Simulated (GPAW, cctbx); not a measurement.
# PPbI: deformation density and structure factors from DFT

Question: by how much does bonding change the X-ray structure factors of PPbI, and what does a routine refinement make of it?

The start was made by putting kin elements into a known structure type; the compound need not exist, or be stable, in this form. All numbers below are calculated.

**1. Relax the structure**

The density hangs on the geometry, so cell and atoms are relaxed first, with the symmetry held. The cutoff is set higher than for the density because stress converges slowly with plane waves.

Settings: GPAW 26.7.0, PBE, 570 eV, 4×3×2 k-points (along the axes of the calculation cell), Fermi–Dirac width 0.05 eV, BFGS to 0.03 eV/Å.

```text
cell
1.0
     4.033000000    0.000000000    0.000000000
     0.000000000    4.803000000    0.000000000
     0.000000000    0.000000000    9.453000000
Pb I P
2 2 2
Direct
0.500000000 0.000000000 0.898100000
0.000000000 0.500000000 0.101900000
0.000000000 0.000000000 0.664700000
0.500000000 0.500000000 0.335300000
0.000000000 0.000000000 0.053700000
0.500000000 0.500000000 0.946300000
```

```console
$ OMP_NUM_THREADS=1 mpirun -n 4 gpaw python run.py > gpaw.log
```

```text
BFGS:    0      -17.146182        4.149592
BFGS:    1      -17.920878        3.473636
BFGS:    2      -19.194590        2.042413
BFGS:    3      -19.796019        0.925559
...
BFGS:   38      -21.151084        0.091924
BFGS:   39      -21.157081        0.056987
BFGS:   40      -21.160190        0.015879
cell  3.9064 4.0073 13.1120  90.00 90.00 90.00
volume 205.258 A^3, largest force 0.011 eV/A, largest stress 0.06 GPa
```

The cell moved far, while the k-mesh and basis were chosen for the start, so the final shape may be somewhat biased.

After 40 steps the volume has changed by +12.1 % and the energy by -4.014 eV; the largest stress left is 0.06 GPa. It took 18 min on 4 cores of Arm Neoverse N1 (shared host), peak memory 1.6 GiB.

Relaxed structure: Pmmn (no. 59, origin choice 1), a = 3.9064 Å, b = 4.0073 Å, c = 13.1120 Å, α = 90.00°, β = 90.00°, γ = 90.00°.

| atom | mult. | x | y | z |
| --- | --- | --- | --- | --- |
| Pb1 | 2 | 1/2 | 0 | 0.8182 |
| I1 | 2 | 0 | 0 | 0.6345 |
| P1 | 2 | 0 | 0 | 0.0036 |

**2. Density and charge transfer**

X-rays see the whole electron density, so the PAW density is rebuilt with its core regions. Subtracting spherical free atoms from the same code cancels the cores and leaves the deformation density Δρ, the part due to bonding.

Settings: PBE, 450 eV, 5×5×2 k-points (along the axes of the calculation cell), Fermi–Dirac width 0.05 eV; primitive cell of 6 atoms.

```console
$ OMP_NUM_THREADS=1 mpirun -n 4 gpaw python run.py > gpaw.log
```

```text
|iter:   1|       0s |  -21.461408 | -0.01 |       |
|iter:   2|       1s |  -21.350401 | -1.56 | -1.30 |
|iter:   3|       3s |  -21.033360 | -1.82 | -1.36 |
...
|iter:   9|      14s |  -20.961937c| -5.75 | -3.18 |
|iter:  10|      16s |  -20.961938c| -7.14 | -4.05c|
|iter:  11|      18s |  -20.961935c| -7.86c| -4.57c|
```

```text
grid (40, 40, 140)  electrons 300.000  moved by bonding 0.943 e
deformation density beyond 0.5 A of the nuclei: max 0.050, min -0.052 e/A^3
atom        x       y       z   Voronoi charge  moment
Pb1    0.5000  0.0000  0.8182      0.274       0.00
Pb2    0.0000  0.5000  0.1818      0.274       0.00
I 3    0.0000  0.0000  0.6345     -0.143       0.00
I 4    0.5000  0.5000  0.3655     -0.143       0.00
P 5    0.0000  0.0000  0.0036     -0.131       0.00
P 6    0.5000  0.5000  0.9964     -0.131       0.00
mean inner potential of superposed free atoms 13.775 V
total magnetic moment 0.000 muB
```

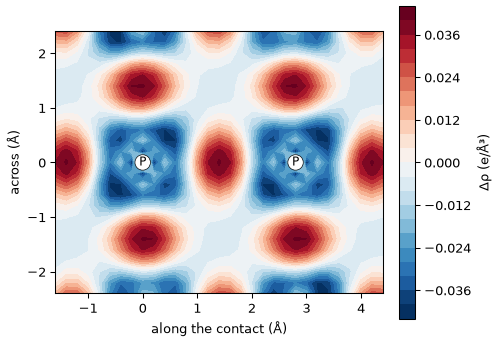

Deformation density in a plane through the shortest contact of the P atom at the origin; red gains electrons, blue loses them.

I gains most (-0.14 e) and Pb loses most (+0.27 e); I is the most electronegative element, but the order of the others doesn't follow electronegativity. Such charges fall far short of formal ones, since overlapping free atoms already put density on their neighbours. Along the shortest contact from the P atom at the map's origin, P–P at 2.80 Å, Δρ is +0.04 e/Å³ at the midpoint: little piles up between the atoms. At the midpoints of other shortest contacts it is +0.02 (Pb–P, 3.08 Å) and +0.04 (Pb–I, 3.10 Å) e/Å³. Point values carry grid noise of about 0.01 e/Å³. The run needed 11 iterations, 28 s.

**3. Structure factors**

The Fourier components of Δρ, added to those of the free atoms, give the static X-ray structure factors; the Mott–Bethe relation turns them into the Fourier components V of the potential that fast electrons feel.

```text
static structure factors of the conventional cell: F in electrons, V (Mott-Bethe) in volts
   h  k  l      d  |F| table  |F| free   |F| DFT   change   |V| free  |V| DFT  change %
   0  0  1 13.1120    27.404    27.375    27.343   -0.032     1.660    1.784      7.5
   0  0  2  6.5560    88.190    88.093    87.844   -0.249     1.823    2.062     13.1
   0  0  3  4.3707    42.331    42.136    41.515   -0.621     0.760    0.496    -34.8
   0  1  1  3.8323   206.718   206.634   206.779    0.146     6.935    6.887     -0.7
   1  0  1  3.7438    66.851    66.705    66.487   -0.218     1.203    1.271      5.7
   0  1  2  3.4192    19.485    19.352    19.284   -0.068     0.511    0.493     -3.5
   1  0  2  3.3558   203.430   203.402   203.564    0.162     6.838    6.797     -0.6
   0  0  4  3.2780    86.498    86.492    86.684    0.192     2.428    2.382     -1.9
   0  1  3  2.9537     8.572     8.624     8.483   -0.141     0.713    0.741      3.9
   1  0  3  2.9126    89.288    89.294    89.121   -0.173     2.874    2.907      1.1
   1  1  0  2.7972    33.398    33.221    33.111   -0.110     0.912    0.893     -2.1
   1  1  1  2.7357    95.191    95.154    95.007   -0.146     2.234    2.258      1.1
   0  0  5  2.6224   179.334   179.351   178.932   -0.419     5.823    5.887      1.1
   1  1  2  2.5728   102.351   102.347   102.396    0.049     3.302    3.294     -0.2
```

The largest X-ray change is -0.62 e on 003, 1.5 % of |F|. For electrons V goes as (Z − F)/g², so a change of F counts against Z − F, which is small at low angle and wherever the atoms' terms cancel: |V| of 003 moves by -34.8 % (0.76 to 0.50 V) against -1.5 % in |F|. The last three rows still change by up to 0.42 e; the table stops while the angles are still low. The tabulated Hartree–Fock atoms differ from the free DFT atoms by up to 0.20 e, so the choice of reference atom matters too.

**4. What a spherical-atom refinement makes of it**

Routine crystallography fits spherical atoms. To see the bias, intensities are simulated from tabulated atoms plus the DFT change ΔF, so that bonding alone can misfit (6786 reflections of the full sphere, merged to the counts below, to 0.5 Å, 0.5 % proportional noise plus counting noise, assumed isotropic U as listed, Δρ smeared by the mean U) and refined with cctbx over different ranges.

```
                    range  data      R1  GooF  U Pb1 (true 0.0055)  U I1 (true 0.0065)  U P1 (true 0.0101)  largest shift (Å)  Δρ max, min (e/Å³)
                 all data  1029  0.0037  0.96               0.0055              0.0065              0.0101             0.0003         0.36, -0.35
 low resolution, d > 0.84   244  0.0027  0.98               0.0055              0.0065              0.0102             0.0001         0.16, -0.14
     high order, d < 0.75   695  0.0044  0.94               0.0055              0.0065              0.0100             0.0004         0.30, -0.26
occupancies free, d > 0.7   400  0.0030  0.99               0.0055              0.0065              0.0100             0.0000         0.23, -0.25
```

With all data GooF is 0.96, so at this noise the bonding hardly shows; the top residual peak, near noise level, lies 1.96 Å from I and 2.63 Å from Pb. No U is off by more than 3 s.u. at low resolution. With Pb1 held at 1 and the scale free, the other occupancies refine to I1 0.999(0.001) and P1 0.997(0.003), within three s.u. of full.

**5. Answer**

Bonding moves 0.94 e in the primitive cell of PPbI and changes the structure factors of the conventional cell in the table above by at most 0.62 e (003, 1.5 %), and among reflections above 2 % of the strongest by up to 1.6 % (013). The shortest bond, P–P, has Δρ = +0.04 e/Å³ at its midpoint. With all data GooF is 0.96, so at this noise the bonding hardly shows. Limits: static density, frozen cores, no spin–orbit coupling.

[Outputs are excerpts: Python notices, other lines and further rows are left out; steps that failed or that the build refused (PBEsol, TPSS) are not shown.]

[Logs are printed without paths, hosts, clocks, repeated set-up lines and the standing remarks that a program may print on its own settings, such as how far it seeks lower states.]
